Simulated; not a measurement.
**Ti2NO2 MXene monolayer in a perpendicular field**

Aim: how the Ti2NO2 MXene monolayer screens a field along its normal, and what the field does to its bands. A positive field points along +c.

Method: plane-wave DFT, PBE-D3(BJ), built-in PAW.

**1. The structure**

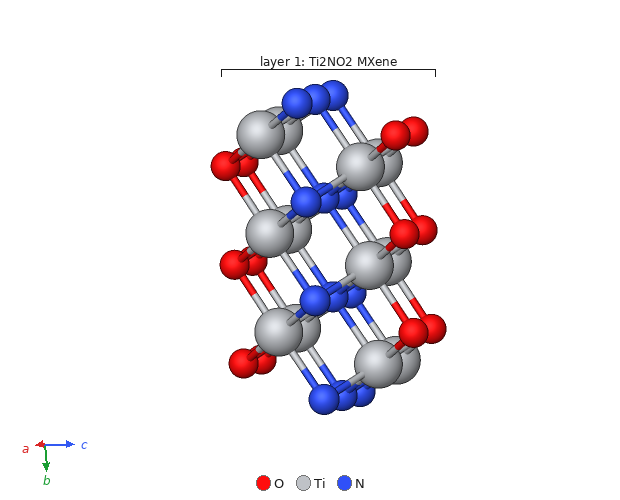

The starting structure, seen from the side, with the c axis across the page (oxygen red, titanium light grey, nitrogen blue). 2×3×1 cells are drawn. Some periodic images of atoms are drawn too.

The cell holds 5 atoms: 2 O, 2 Ti and 1 N. Its edges and angles: a = 3.029 Å, b = 3.029 Å, c = 40.416 Å, α = 90.0°, β = 90.0°, γ = 120.0°. Vacuum lies along c.

**2. Relaxing the slab**

The starting cell is a guess, so the in-plane lattice and the atoms are relaxed first, with the slab cut off from its images along the normal.

input.yaml reads:

```yaml
crystal:
  lattice:
    - [3.02874, 0.0, 0.0]
    - [-1.51437, 2.6229657815, 0.0]
    - [0.0, 0.0, 40.4158413354]
  atoms:
    - { symbol: O, position: [0.3333333333, 0.6666666667, 0.4416585035] }
    - { symbol: Ti, position: [0.6666666667, 0.3333333333, 0.4704308986], spin: 1.0 }
    - { symbol: "N", position: [0.0, 0.0, 0.5] }
    - { symbol: Ti, position: [0.3333333333, 0.6666666667, 0.5295691014], spin: 1.0 }
    - { symbol: O, position: [0.6666666667, 0.3333333333, 0.5583414965] }
  periodic: [true, true, false]
magnetization:
  spin_polarized: true
kpoints:
  mp_grid: { grid: [12, 12, 1] }
hamiltonian:
  xc: pbe
  dispersion: d3bj
scf:
  occupations: { method: fermi_dirac, width: 0.05 }
  convergence: { dr2_threshold: 1.0e-09 }
relax:
  f_tol: 0.004
  max_steps: 90
  cell: {}
output:
  write_potential: true
  write_density: true
  volumetric_format: npy
```

Launch:

```sh
dft run input.yaml --threads 2 --pin off --max-ram 3072MiB --backend cpu --events-out ev --progress --plain --runs-dir out
```

Numbers of over 12 decimals in the logs are rounded to 6 here.

The program printed:

```text
Warning: relax.cell: scf.convergence.dr2_threshold = 1e-9 eV is looser than the 2.3088717565e-10 eV advised for a relaxation that steers and ends on the stress (1e-10 eV for each atom of the cell: 5, times the square of relax.cell.stress_2d_tol = 0.05 N/m over 14.7 Å (the atoms' height at the walk's start and 5 Å past either face), 3.398e-2 GPa, over a crystal's default 0.05). What an SCF threshold leaves in a stress goes as its square root, and in the free energy as the threshold itself, and one threshold admits the most on a small cell: [figures from the program's tests cut] Set scf.convergence.dr2_threshold to 2.3088717565e-10 eV or tighter. [rest of the remark cut]
Engine: dft, aarch64-unknown-linux-gnu
Pseudopotentials: kind: paw
Pseudopotential: O, paw, valence charge 6, recommended cutoff 420 eV (normal), O.paw
Pseudopotential: Ti, paw, valence charge 12, recommended cutoff 420 eV (normal), Ti.paw
Pseudopotential: N, paw, valence charge 5, recommended cutoff 420 eV (normal), N.paw
Functional definition: PBE
  parameter kappa = 0.804
  parameter beta = 0.066725
  exchange = pbe_x(kappa = kappa, mu = beta*pi^2/3)
  correlation = pbe_c(beta = beta)
Crystal: 5 atoms, lattice volume = 321.075 Å³
Basis set: ecut = 420 eV, 6207 PW (Γ), exchange–correlation on 48×48×576 points (8 copies of the dense FFT grid, shifted against one another)
Bands: 27, of which v1, the nominal top of the filled ones, is band 21 counted from 1 (20 counted from 0)
Symmetry: 12 space group operations
Space group: P-3m1 (ITA 164), of the structure as read, at distance tolerance 6.8e-5 Å
Magnetic group: BNS 164.85 (UNI 1315), of the structure as read, at distance tolerance 6.8e-5 Å
k-points: 19 of 144
Non-local potential: O, projectors of the file, l = 0: 2, l = 1: 2, l = 2: 1
Non-local potential: Ti, projectors of the file, l = 0: 3, l = 1: 2, l = 2: 3, l = 3: 1
Non-local potential: N, projectors of the file, l = 0: 2, l = 1: 2, l = 2: 1
PAW form: soft (Blöchl's): semilocal exchange-correlation on the pseudo side does not see the compensation charge
PAW one-centre angular grid: O, 110 points (default); XC on 64 Gauss nodes
PAW one-centre angular grid: Ti, 590 points (default); XC on 64 Gauss nodes
PAW one-centre angular grid: N, 110 points (default); XC on 64 Gauss nodes
Initial density: superposition of atomic densities (neutral atoms: chi_scale 0, normalization atom)
Starting moments: Σ|m| = 2 μB on 2 of 5 sites
Initial wavefunctions: pseudopotential atomic-orbital guess
Functional: x = pbe(κ = 0.804, μ = 0.219515), c = pbe(β = 0.066725)
SCF iter   1: F=—  HF=-6531.296013 eV  |F-HF|=—  |Δ(HF+E_count)|=         —  Δρ=4.73e-2 (↑4.73e-2 ↓3.67e-2)  dr2=2.55e1  dr2_m=4.85e-1  M=0.646 μB ∫|m|=0.825 μB  β_m=0.30  ethr=3.10e-3  ⟨swp⟩=13.7  Hψ=7073  notcnv=0
Mixer restart at iter 1: flushing history
preconditioner: auto → LDOS  [metal: Δε(μ)=0.009 eV  Ē_g=10.889 eV  σ=0.050 eV  W_gap=0.04  n_scr=24 (ndim 8)  ℏωp=10.4 eV  f_vac=0.800  D(μ)=1.71/eV (n_scr^D=12)]
spin=Collinear: LDOS preconditioning applied to the charge; magnetization (m = ρ↑ − ρ↓) channel mixes plain (no charge-response kernel on spin).
SCF iter   2: F=—  HF=-6526.676621 eV  |F-HF|=—  |Δ(HF+E_count)|=    4.62e0  Δρ=2.40e-2 (↑2.40e-2 ↓1.62e-2)  dr2=6.02e0  dr2_m=2.28e-1  M=0.590 μB ∫|m|=0.805 μB  β_m=0.42  ethr=3.10e-3  ⟨swp⟩=5.6  Hψ=3384  notcnv=0  defer=37
SCF iter   3: F=—  HF=-6525.452485 eV  |F-HF|=—  |Δ(HF+E_count)|=    1.22e0  Δρ=6.82e-3 (↑6.82e-3 ↓6.72e-3)  dr2=1.32e-1  dr2_m=5.22e-2  M=0.468 μB ∫|m|=0.667 μB  β_m=0.52  ethr=3.10e-3  ⟨swp⟩=4.9  Hψ=3002  notcnv=0  defer=36
SCF iter   4: F=—  HF=-6525.609464 eV  |F-HF|=—  |Δ(HF+E_count)|=         —  Δρ=5.89e-3 (↑5.89e-3 ↓4.32e-3)  dr2=3.62e-2  dr2_m=6.72e-2  M=0.151 μB ∫|m|=0.267 μB  β_m=0.52  ethr=3.23e-4  ⟨swp⟩=4.9  Hψ=2592  notcnv=0  defer=25
SCF iter   5: F=—  HF=-6525.603049 eV  |F-HF|=—  |Δ(HF+E_count)|=   6.42e-3  Δρ=2.62e-3 (↑2.62e-3 ↓2.40e-3)  dr2=3.56e-3  dr2_m=1.77e-2  M=0.101 μB ∫|m|=0.179 μB  β_m=0.76  ethr=8.83e-5  ⟨swp⟩=3.2  Hψ=2061  notcnv=0  defer=25
SCF iter   6: F=—  HF=-6525.605103 eV  |F-HF|=—  |Δ(HF+E_count)|=   2.05e-3  Δρ=8.56e-4 (↑3.13e-4 ↓8.56e-4)  dr2=2.41e-3  dr2_m=7.34e-4  M=0.029 μB ∫|m|=0.054 μB  β_m=0.75  ethr=8.67e-6  ⟨swp⟩=3.3  Hψ=2616  notcnv=0  defer=25
SCF iter   7: F=—  HF=-6525.604900 eV  |F-HF|=—  |Δ(HF+E_count)|=   2.03e-4  Δρ=1.86e-4 (↑1.86e-4 ↓1.70e-4)  dr2=6.03e-5  dr2_m=7.94e-5  M=0.010 μB ∫|m|=0.019 μB  β_m=0.86  ethr=5.87e-6  ⟨swp⟩=3.7  Hψ=2468  notcnv=0  defer=25
SCF iter   8: F=—  HF=-6525.604979 eV  |F-HF|=—  |Δ(HF+E_count)|=   7.87e-5  Δρ=3.90e-5 (↑3.55e-5 ↓3.90e-5)  dr2=5.95e-6  dr2_m=1.33e-6  M=0.001 μB ∫|m|=0.002 μB  β_m=0.83  ethr=1.47e-7  ⟨swp⟩=4.1  Hψ=2711  notcnv=0  defer=25
SCF iter   9: F=—  HF=-6525.604986 eV  |F-HF|=—  |Δ(HF+E_count)|=   7.49e-6  Δρ=1.24e-5 (↑1.24e-5 ↓8.50e-6)  dr2=8.99e-7  dr2_m=1.52e-7  M=-0.000 μB ∫|m|=0.000 μB  β_m=0.89  ethr=1.45e-8  ⟨swp⟩=3.5  Hψ=2354  notcnv=0  defer=25
SCF iter  10: F=—  HF=-6525.604987 eV  |F-HF|=—  |Δ(HF+E_count)|=   1.32e-6  Δρ=4.30e-6 (↑2.92e-6 ↓4.30e-6)  dr2=4.35e-8  dr2_m=2.50e-8  M=0.000 μB ∫|m|=0.000 μB  β_m=0.86  ethr=2.19e-9  ⟨swp⟩=3.4  Hψ=2114  notcnv=0  defer=25
SCF iter  11: F=—  HF=-6525.604987 eV  |F-HF|=—  |Δ(HF+E_count)|=   9.50e-8  Δρ=1.32e-6 (↑9.68e-7 ↓1.32e-6)  dr2=6.17e-9  dr2_m=2.87e-9  M=0.000 μB ∫|m|=0.000 μB  β_m=0.85  ethr=1.06e-10  ⟨swp⟩=3.2  Hψ=2221  notcnv=0  defer=25
SCF iter  12: F=—  HF=-6525.604987 eV  |F-HF|=—  |Δ(HF+E_count)|=   1.08e-8  Δρ=4.86e-7 (↑4.86e-7 ↓4.81e-7)  dr2=8.05e-10  dr2_m=4.91e-10  M=0.000 μB ∫|m|=0.000 μB  β_m=0.88  ethr=1.51e-11  ⟨swp⟩=3.4  Hψ=2301  notcnv=0  defer=25
SCF iter  13: F=—  HF=-6525.604987 eV  |F-HF|=—  |Δ(HF+E_count)|=  9.04e-10  Δρ=1.51e-7 (↑1.41e-7 ↓1.51e-7)  dr2=7.15e-11  dr2_m=4.14e-11  M=0.000 μB ∫|m|=0.000 μB  β_m=0.83  ethr=1.96e-12  ⟨swp⟩=3.2  Hψ=2253  notcnv=0  defer=25
SCF iter  14: F=-6525.604987 eV  HF=-6525.604987 eV  |F-HF|=8.91e-11  |Δ(HF+E_count)|=  2.56e-10  Δρ=3.89e-8 (↑3.89e-8 ↓3.29e-8)  dr2=2.71e-12  dr2_m=3.23e-12  M=0.000 μB ∫|m|=0.000 μB  ethr=1.00e-12  ⟨swp⟩=7.9  Hψ=7057  notcnv=0
WARN: the starting moments were not kept: the SCF closed with an absolute magnetisation of 3.2e-6 μB, where they sum to 2 μB in size (2 sites). That is at most 0.1 of that sum. Measured as dr2_m measures the in/out step, that magnetisation stands 2.2e-12 eV from none, at or under the dr2_threshold of 1.0e-9 eV: it is no larger than a step whose dr2_m would equal this threshold. The system may hold no moment; this SCF [...]
[...]
relax step   5: F+E_penalty+E_count = -6526.46842264 eV  Δ(F+E_penalty+E_count) = -5.890e-5 eV  max|allowed force component| = 3.001e-3 eV/Å  Δτ_max = 0.0006 Å  P = -0.011 N/m  Ω = 310.634 Å³  energy of the carried Pulay correction = +7.014e-3 eV  fix = [c, alpha, beta]  reactions: c -0.000 N/m  (6 SCF iters, accepted)
[...]
relax step   6: F+E_penalty+E_count = -6526.46302035 eV  Δ(F+E_penalty+E_count) = +5.402e-3 eV  max|allowed force component| = 3.401e-3 eV/Å  Δτ_max = 0.0000 Å  P = -0.179 N/m  Ω = 310.634 Å³  fix = [c, alpha, beta]  reactions: c -0.000 N/m  stress off target by 1.79e-1 N/m on what of the cell is left free  SCF on the basis re-selected at this cell (its energy is not comparable with the rows above)  (6 SCF iters)
[...]
relax step   7: F+E_penalty+E_count = -6526.46327455 eV  Δ(F+E_penalty+E_count) = -2.542e-4 eV  max|allowed force component| = 1.587e-3 eV/Å  Δτ_max = 0.0010 Å  P = +0.003 N/m  Ω = 310.307 Å³  energy of the carried Pulay correction = +2.113e-4 eV  fix = [c, alpha, beta]  reactions: c +0.000 N/m  (7 SCF iters, accepted)
iter 1 solved again at ethr=3.11e-7 eV; its pass at ethr=3.10e-3 eV (dr2=1.28e-4 eV) is discarded
SCF iter   1: F=—  HF=-6526.462941 eV  |F-HF|=—  |Δ(HF+E_count)|=         —  Δρ=1.89e-6 (↑1.89e-6 ↓1.85e-6)  dr2=1.14e-8  dr2_m=3.15e-11  M=0.000 μB ∫|m|=0.000 μB  β_m=0.65  ethr=3.11e-7  ⟨swp⟩=6.9  Hψ=12266  notcnv=0
eigensolver tolerance schedule: the retry pair's looser diagonalisation over-reported the residual by 11168.02 of it (diagonalisation noise at an unbounded share of the residual, at the tolerance the schedule requests for it); recorded, not acted on — ethr = c·dr2/N_el stays at c = 1.0e-1
preconditioner: auto → LDOS  [metal: Δε(μ)=0.048 eV  Ē_g=9.427 eV  σ=0.050 eV  W_gap=0.24  n_scr=22 (ndim 8)  ℏωp=10.5 eV  f_vac=0.816  D(μ)=2.99/eV (n_scr^D=16)]
spin=Collinear: LDOS preconditioning applied to the charge; magnetization (m = ρ↑ − ρ↓) channel mixes plain (no charge-response kernel on spin).
SCF iter   2: F=—  HF=-6526.463054 eV  |F-HF|=—  |Δ(HF+E_count)|=   1.13e-4  Δρ=9.32e-7 (↑8.81e-7 ↓9.32e-7)  dr2=5.73e-9  dr2_m=1.53e-11  M=0.000 μB ∫|m|=0.000 μB  β_m=0.44  ethr=2.79e-11  ⟨swp⟩=6.4  Hψ=4268  notcnv=0
SCF iter   3: F=—  HF=-6526.463054 eV  |F-HF|=—  |Δ(HF+E_count)|=   2.10e-9  Δρ=5.64e-7 (↑5.38e-7 ↓5.64e-7)  dr2=1.08e-9  dr2_m=1.28e-11  M=0.000 μB ∫|m|=0.000 μB  β_m=0.72  ethr=1.40e-11  ⟨swp⟩=2.9  Hψ=1749  notcnv=0
SCF iter   4: F=-6526.463054 eV  HF=-6526.463054 eV  |F-HF|=5.07e-10  |Δ(HF+E_count)|=  9.19e-10  Δρ=1.30e-7 (↑1.30e-7 ↓1.16e-7)  dr2=1.63e-10  dr2_m=1.05e-12  M=0.000 μB ∫|m|=0.000 μB  ethr=2.44e-12  ⟨swp⟩=13.6  Hψ=8979  notcnv=0
the starting moments were not kept: the SCF closed with an absolute magnetisation of 5.5e-6 μB, where they sum to 2 μB in size (2 sites). That is at most 0.1 of that sum. Measured as dr2_m measures the in/out step, that magnetisation stands 6.3e-12 eV from none, at or under the dr2_threshold of 1.0e-9 eV: it is no larger than a step whose dr2_m would equal this threshold.
SCF 8 converged in 4 iterations: F = -6526.463054 eV  dr2 = 1.63e-10
relax step   8: F+E_penalty+E_count = -6526.46305442 eV  Δ(F+E_penalty+E_count) = +2.201e-4 eV  max|allowed force component| = 1.622e-3 eV/Å  Δτ_max = 0.0000 Å  P = -0.000 N/m  Ω = 310.307 Å³  fix = [c, alpha, beta]  reactions: c -0.000 N/m  stress off target by 4.04e-4 N/m on what of the cell is left free  SCF on the basis re-selected at this cell (its energy is not comparable with the rows above)  (4 SCF iters)
basis re-selected at this cell: Δ(F+E_penalty+E_count) = +2.201e-4 eV, ΔP = -0.003 N/m vs the last step (what re-selecting the basis moved, of the pressure what is left beyond the Pulay correction that the steps carried, after the strain that the cell walked since its last selection, with what the two solves' SCF thresholds leave and, on support functions, any second-order correction that the steps lacked; it is no m [...]
WARN: The output density's exchange-correlation potential varies sharply where the density is thin. Do not read a vacuum level from v_tot or v_xc, or from such a field of the output density. On a cell that repeats whose density bears no net charge and no dipole along the vacuum's axis use v_es (v_loc + v_h of the components); under efield.dipole_correction with no amplitude use v_es + v_field, which holds any externa [...]
SCF converged after 4 iterations
Magnetization: 0.0000 μB (20.5000 up, 20.5000 down)
Absolute magnetization: 0.0000 μB (∫|ρ↑−ρ↓|, with the PAW one-centre terms)
Spin contamination: 0.0000 ħ² per cell (⟨S²⟩ above its minimum at these occupations)
Per-site moments (μB) at R_I (Å): [(7.623817116172963e-8, 0.810287), (1.5390467707246753e-6, 0.810287), (-3.6944314845370773e-7, 0.879586), (1.5390467707378407e-6, 0.810287), (7.623817117241413e-8, 0.810287)]
Free energy (F): -6526.463054 eV
Harris-Foulkes:  -6526.463054 eV  (|F-HF|=5.07e-10)
Internal energy: -6526.438174 eV  (E = F + TS)
E sigma→0 (E₀):  -6526.450614 eV
Entropy (-TS):   -0.024881 eV (-4.976 meV/atom)
Fermi energy:    -5.772566 eV
--- Per-component energies (eV) ---
  E_band       = -1077.293517
  E_kinetic    = 1029.561446
  E_local      = -165976.634953  (includes V_loc(G=0)·N_el)
  E_nonlocal   = 150.394260
  E_hartree    = 82329.690820
  E_xc         = -406.003908
  E_vxc        = -513.205641  (∫ρ·V_xc dr)
  E_paw        = -2535.118740  (= ΣΔE_a)
  E_vpaw       = -426.797252  (= ΣTr[D̂ρ^β])
  E_aug_tail   = 0.005281  (compensation charges beyond the density's cutoff)
  E_ewald      = 78882.870850
  E_disp       = -1.203230  (pairwise vdW)
  E_smearing   = -0.024881  (= −TS)
  E_closure    = 0.000000  (closes the sum)
  Σ components = -6526.463054   (vs F -6526.463054, Δ=0.00e0)
--- Forces (eV/Å), atoms counted from 1 ---
  atom   1  O     -0.00000000     0.00000000     0.00103064
  atom   2  Ti    -0.00000000     0.00000000    -0.00162184
  atom   3  N     -0.00000000    -0.00000000     0.00000000
  atom   4  Ti    -0.00000000    -0.00000000     0.00162184
  atom   5  O     -0.00000000    -0.00000000    -0.00103064
  max |Σ_I F_I| component: 4.63e-17 eV/Å
--- 2D stress c σ (N/m, compression-positive) ---
       -0.000404      -0.000000      -0.000000
       -0.000000      -0.000404      -0.000000
       -0.000000      -0.000000      -0.000000
  P = ½ c Tr σ = -0.0004 N/m
--- Band table (eV; the first three rows and the last of 38) ---
  k-point 0 ↑: bands = [... 17 lower, -8.5771, -8.0508, -8.0508, -5.7419, -5.7419, -4.9910, -4.7973, -4.7973, ... 2 higher]
  k-point 1 ↑: bands = [... 17 lower, -8.5775, -8.3936, -8.2932, -5.6560, -5.4862, -5.1404, -4.7789, -4.5245, ... 2 higher]
  k-point 2 ↑: bands = [... 17 lower, -9.6118, -8.7521, -8.2970, -5.8123, -5.1002, -4.9045, -4.5764, -4.2424, ... 2 higher]
  k-point 18 ↓: bands = [... 17 lower, -10.1783, -9.5860, -9.5860, -5.1816, -4.7646, -4.7646, -3.9597, -3.8309, ... 2 higher]
  the weakly bound empty levels are not read free of the cell's end (no_gap_told)
--- Relaxed structure (6 steps of the walk, 6 accepted, 2 SCFs on fresh bases) ---
  F+E_penalty+E_count = -6526.46305442 eV   max|allowed force component| = 1.622e-3 eV/Å   (the final SCF, on the basis selected at the relaxed cell)
  cell:  # Å, volume = 310.3069 Å³
    - [2.977519, 0, 0]
    - [-1.488760, 2.578607, 0]
    - [0, 0, 40.4158413354]
  atoms:
    - { symbol: O, position: [0.333333, 0.666667, 0.445267] }
    - { symbol: Ti, position: [0.666667, 0.333333, 0.468785] }
    - { symbol: N, position: [0, 0, 0.5] }
    - { symbol: Ti, position: [0.333333, 0.666667, 0.531215] }
    - { symbol: O, position: [0.666667, 0.333333, 0.554733] }
```

It took 1.9 min on 2 threads of Arm Neoverse V2, shared host; peak memory 0.75 GiB.

Step by step:

```
step  energy less that of the first step (eV)  largest force component (eV/Å)  volume (Å³)
   1                                   0.0000                          3.7560       321.07
   2                                  -0.8221                          0.7035       315.22
   3                                  -0.8610                          0.2657       308.93
   4                                  -0.8634                          0.0105       310.71
   5                                  -0.8634                          0.0030       310.63
  6*                                  -0.8580                          0.0034       310.63
   7                                  -0.8583                          0.0016       310.31
  8*                                  -0.8581                          0.0016       310.31
```

Relaxation steps marked * repeat the geometry before them on a plane-wave basis chosen anew for their cell, so energy and pressure can jump there.

The run keeps the 12 symmetry operations that it works with, so distortions that break them were not tested.

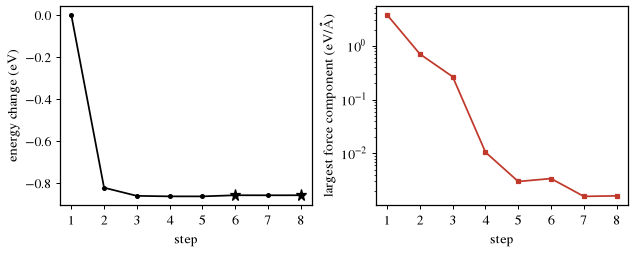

Energy and largest force along the relaxation. Stars mark steps on a basis chosen anew.

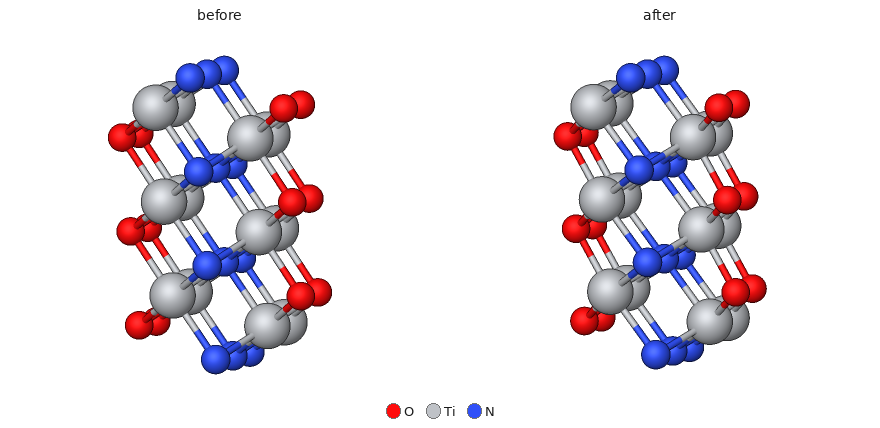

Before and after, at one scale.

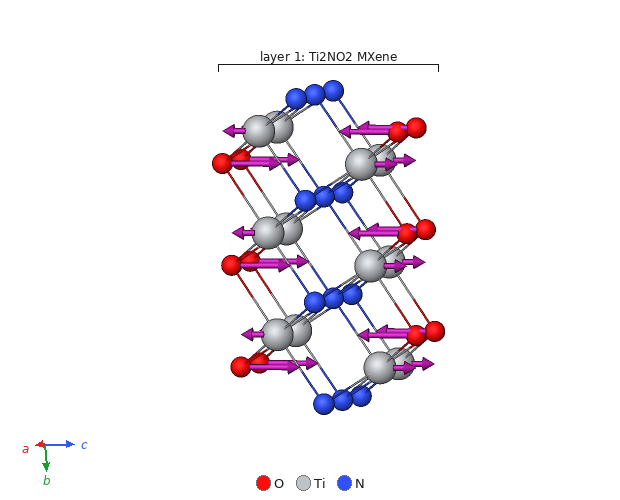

Displacements in the relaxation, exaggerated, measured against the changing cell; the longest in the cell stands for 0.15 Å. 2×3×1 cells are drawn. Some periodic images of atoms are drawn too.

```
cell as run  before  after  change
      a (Å)   3.029  2.978  -1.7 %
      b (Å)   3.029  2.978  -1.7 %
```

The atoms that moved most (Å, along periodic axes as changes of fractional coordinates times the final cell, across vacuum about the mean position):

```
atom     dx     dy      dz  length
  O5  0.000  0.000  -0.146   0.146
  O1  0.000  0.000   0.146   0.146
 Ti2  0.000  0.000  -0.067   0.067
 Ti4  0.000  0.000   0.067   0.067
```

The relaxed structure:

```xyz
5
Lattice="2.9775 0.0000 0.0000 -1.4888 2.5786 0.0000 0.0000 0.0000 40.4158" Properties=species:S:1:pos:R:3
O     0.0000    1.7191   17.9959
Ti    1.4888    0.8595   18.9463
N     0.0000    0.0000   20.2079
Ti    0.0000    1.7191   21.4695
O     1.4888    0.8595   22.4200
```

This step gave:

```
energy at zero smearing : -6526.4506 eV
```

The lattice constant a goes from 3.029 to 2.978 Å.

[end of part 1 of 2]

[Logs are printed without paths, hosts, clocks, repeated set-up lines and the standing remarks that a program may print on its own settings, such as how far it seeks lower states.]

[Hosts, paths, dates, database ids (printed as entryN), source tags and the programs' standing remarks are cut or masked in the printed files.]

[Maps of the electrostatic potential energy from the program leave out the sawtooth potential of an applied field or a dipole correction, so their vacuum need not be flat; planar profiles and work functions include it.]
